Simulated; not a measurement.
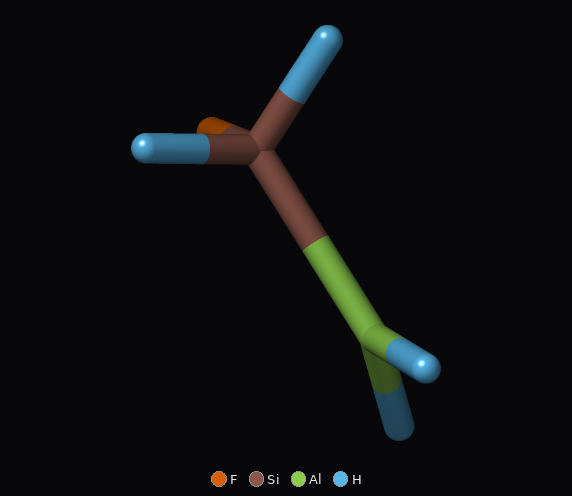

The structure as it stands in the input.

The calculation was set up as follows.

```yaml
crystal:
  periodic: [false, false, false]
  atoms:
    - {symbol: F, position_ang: [-2.194578, 0.145068, 0.051040]}
    - {symbol: Si, position_ang: [-0.786483, -0.244198, -0.632679]}
    - {symbol: Al, position_ang: [1.116771, 0.304900, 0.839507]}
    - {symbol: H, position_ang: [-0.847869, -1.699066, -0.958097]}
    - {symbol: H, position_ang: [-0.719953, 0.480172, -1.935465]}
    - {symbol: H, position_ang: [0.909301, 0.963926, 2.267669]}
    - {symbol: H, position_ang: [2.584111, -0.018901, 0.322324]}
basis:
  gaussian: {orbitals: "6-31G*"}
hamiltonian: {xc: {name: BLYP}}
md: {timestep: 1 fs, n_steps: 30, ensemble: nvt_nose_hoover, temperature: 1500, initial_velocities: maxwell_boltzmann, seed: 498}
```

It was started with:

```sh
dft run in.yaml --threads 2 --pin off --events-out ev --progress --plain --max-ram 4352MiB
```

Result (its end):

```
mean field -17255.09016329 eV, -634.1128675807 hartree, gradient 2.4e-5 eV, S^2 0.000000; 1 other end points of the search recorded, 0 dependent functions left out
the calculation of the forces begins
reference -17255.09052598 eV, -634.1128809092 hartree; 20, 20 occupied and 41, 41 virtual orbitals, 718 factors
md step    30: t =    30.00 fs  T =   840.0 K  F+E_penalty+E_count = -17255.09016329 eV  E_kin = 0.542863 eV  conserved = -17254.56775727 eV  (24 SCF iters)
Total energy: -17255.09052598 eV, -634.1128809092 hartree
Atom 0 at    -2.234447     0.102591    -0.006385 Å, force    -2.225718     0.754286     1.129483 eV/Å
Atom 1 at    -0.821342    -0.224001    -0.626534 Å, force     1.755819    -1.094266     1.481118 eV/Å
Atom 2 at     1.183956     0.306213     0.864196 Å, force    -1.118484    -0.227661    -0.703024 eV/Å
Atom 3 at    -0.967775    -1.739506    -0.735780 Å, force     0.456114     0.288543    -0.818287 eV/Å
Atom 4 at    -0.712537     0.736687    -1.697046 Å, force     0.245307     0.187984    -1.509634 eV/Å
Atom 5 at     1.036329     1.174497     2.161835 Å, force     0.183967     0.198501     0.409520 eV/Å
Atom 6 at     2.493901    -0.242826     0.217653 Å, force     0.702996    -0.107387     0.010824 eV/Å
Dipole moment:     0.292501    -0.029157    -0.062049 e Å
```

The run converged.

Timing: the run behind this (7 atoms in its input) took 28 s on 2 threads of Arm Neoverse V1. The host was shared, and the program was a development build.
